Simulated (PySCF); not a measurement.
**NMR shielding calculation, with input and output: C3H9NSi2**

The run: NMR shielding calculation of C3H9NSi2. Method and program: GIAO PBE0/def2-SVPD NMR shielding, non-relativistic, gas phase (PySCF 2.14.0).

Some settings of this run were made unusual or wrong on purpose. The geometry comes from this level: GFN2-xTB. Figures and captions count atoms from 1; the log counts them from 0 in places.

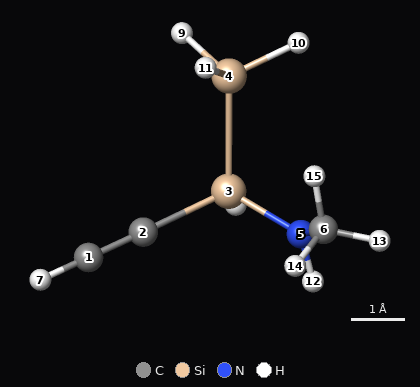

**Figure 1.** The structure as given in the input (ball-and-stick view, seen at a tilt; atoms are numbered from 1 in the order of the input).

**The input**
```
{"job": {"kind": "nmr", "xc": "PBE0", "basis": "def2-SVPD", "pop": false, "scf": {"conv": 1e-15, "max_cycle": 56}}, "charge": 0, "multiplicity": 1}
C     -0.461946     2.832357     1.310848
C     -0.270310     1.986615     0.476643
Si     0.047382     0.625946    -0.760939
Si     2.098701    -0.326908    -0.298674
N     -1.164996    -0.603677    -0.763738
C     -1.286829    -1.626391     0.245665
H     -0.628369     3.582860     2.030525
H     -0.148368     1.253186    -2.077998
H      3.185942     0.581725    -0.673413
H      2.336171    -1.582570    -1.019090
H      2.287937    -0.638374     1.124443
H     -2.067236    -0.362086    -1.146788
H     -1.800097    -2.499201    -0.164923
H     -1.840987    -1.284779     1.128481
H     -0.291408    -1.930713     0.567044
```

The first line tells a small driver script what to run in PySCF; the rest is the geometry in Å.

Run on 1 CPU thread, shared host.

Launch command:
```bash
OMP_NUM_THREADS=1 python <driver script> task.json out
```

**Output**
```
final grid: 116816 points
cycle   1  E = -752.6094744139  dE =  3.506e-01  |g| = 4.429e-01  |ddm| = 7.708e+00
cycle   2  E = -752.5891115205  dE =  2.036e-02  |g| = 5.321e-01  |ddm| = 2.161e+00
cycle   3  E = -752.6576474206  dE = -6.854e-02  |g| = 1.025e-01  |ddm| = 8.868e-01
cycle   4  E = -752.6597114723  dE = -2.064e-03  |g| = 4.743e-02  |ddm| = 1.895e-01
cycle   5  E = -752.6602352858  dE = -5.238e-04  |g| = 1.903e-02  |ddm| = 7.681e-02
cycle   6  E = -752.6603245565  dE = -8.927e-05  |g| = 3.201e-03  |ddm| = 2.894e-02
cycle   7  E = -752.6603273354  dE = -2.779e-06  |g| = 4.375e-04  |ddm| = 9.458e-03
cycle   8  E = -752.6603273938  dE = -5.845e-08  |g| = 1.048e-04  |ddm| = 1.329e-03
cycle   9  E = -752.6603273969  dE = -3.017e-09  |g| = 3.326e-05  |ddm| = 3.097e-04
cycle  10  E = -752.6603273971  dE = -2.894e-10  |g| = 7.316e-06  |ddm| = 7.425e-05
cycle  11  E = -752.6603273972  dE = -1.228e-11  |g| = 1.130e-06  |ddm| = 1.830e-05
cycle  12  E = -752.6603273972  dE = -7.276e-12  |g| = 2.732e-07  |ddm| = 5.894e-06
cycle  13  E = -752.6603273972  dE =  3.638e-12  |g| = 1.252e-07  |ddm| = 1.002e-06
cycle  14  E = -752.6603273972  dE = -1.364e-12  |g| = 4.946e-08  |ddm| = 3.874e-07
cycle  15  E = -752.6603273972  dE =  9.095e-13  |g| = 1.645e-08  |ddm| = 5.950e-08
cycle  16  E = -752.6603273972  dE =  1.819e-12  |g| = 1.253e-08  |ddm| = 4.524e-08
cycle  17  E = -752.6603273972  dE = -1.819e-12  |g| = 8.924e-09  |ddm| = 1.378e-08
cycle  18  E = -752.6603273972  dE = -1.364e-12  |g| = 8.590e-09  |ddm| = 1.107e-08
cycle  19  E = -752.6603273972  dE = -4.547e-13  |g| = 8.553e-09  |ddm| = 1.054e-08
cycle  20  E = -752.6603273972  dE =  1.592e-12  |g| = 7.803e-09  |ddm| = 8.772e-09
cycle  21  E = -752.6603273972  dE = -2.274e-13  |g| = 5.216e-09  |ddm| = 5.101e-09
cycle  22  E = -752.6603273972  dE =  4.547e-13  |g| = 5.501e-09  |ddm| = 7.249e-09
cycle  23  E = -752.6603273972  dE =  1.364e-12  |g| = 8.576e-09  |ddm| = 1.459e-08
cycle  24  E = -752.6603273972  dE = -1.819e-12  |g| = 9.005e-09  |ddm| = 3.240e-09
cycle  25  E = -752.6603273972  dE =  9.095e-13  |g| = 4.534e-09  |ddm| = 5.688e-09
cycle  26  E = -752.6603273972  dE =  1.819e-12  |g| = 2.127e-09  |ddm| = 3.125e-09
cycle  27  E = -752.6603273972  dE = -1.364e-12  |g| = 7.175e-10  |ddm| = 2.414e-09
cycle  28  E = -752.6603273972  dE =  9.095e-13  |g| = 1.687e-09  |ddm| = 2.092e-09
cycle  29  E = -752.6603273972  dE = -3.638e-12  |g| = 2.995e-09  |ddm| = 1.721e-09
cycle  30  E = -752.6603273972  dE =  1.364e-12  |g| = 3.506e-09  |ddm| = 7.801e-10
cycle  31  E = -752.6603273972  dE =  0.000e+00  |g| = 3.738e-09  |ddm| = 1.155e-09
converged SCF energy = -752.6603273972

GIAO shielding tensors (ppm)
atom      isotropic    diamagn.    paramagn.     s11        s22        s33       span
  0 C      103.910     247.064    -143.154     33.787     37.935    240.007    206.221
  1 C      109.894     242.343    -132.450     17.134     22.685    289.863    272.729
  2 Si     461.722     886.388    -424.667    410.456    452.269    522.440    111.984
  3 Si     511.174     876.518    -365.344    490.595    515.666    527.260     36.666
  4 N      251.150     283.084     -31.934    232.180    239.470    281.801     49.622
  5 C      162.687     241.369     -78.682    144.538    151.762    191.761     47.223
  6 H       29.855      39.900     -10.044     25.074     25.168     39.325     14.251
  7 H       26.507      29.465      -2.958     23.128     25.280     31.112      7.984
  8 H       28.315      29.294      -0.978     25.316     25.977     33.652      8.336
  9 H       28.246      29.542      -1.295     24.913     25.997     33.829      8.917
 10 H       28.015      30.237      -2.222     25.204     26.362     32.480      7.277
 11 H       31.502      32.459      -0.957     22.497     30.275     41.734     19.237
 12 H       28.904      23.951       4.953     24.141     26.698     35.874     11.733
 13 H       28.811      27.776       1.035     24.009     27.028     35.395     11.386
 14 H       29.441      33.491      -4.049     24.846     29.853     33.625      8.779
```

**Outcome**

| quantity | value |
| --- | --- |
| outcome | converged |
| total energy | −752.660327 hartree |
| HOMO | −6.93 eV |
| LUMO | −0.54 eV |
| dipole moment | 1.20 D |
| isotropic shielding, C | 103.9 to 162.7 ppm |
| isotropic shielding, Si | 461.7 to 511.2 ppm |
| isotropic shielding, N | 251.2 ppm |
| isotropic shielding, H | 26.5 to 31.5 ppm |
| wall time | 55 s |
| peak memory | 0.81 GiB |

**Diagnosis**

Some settings of this run were drawn to be unusual or wrong. It converged; results that depend on the unusual settings are not reference values.

Hardware used: one thread of Intel Xeon Platinum 8488C. The machine was shared with other jobs.
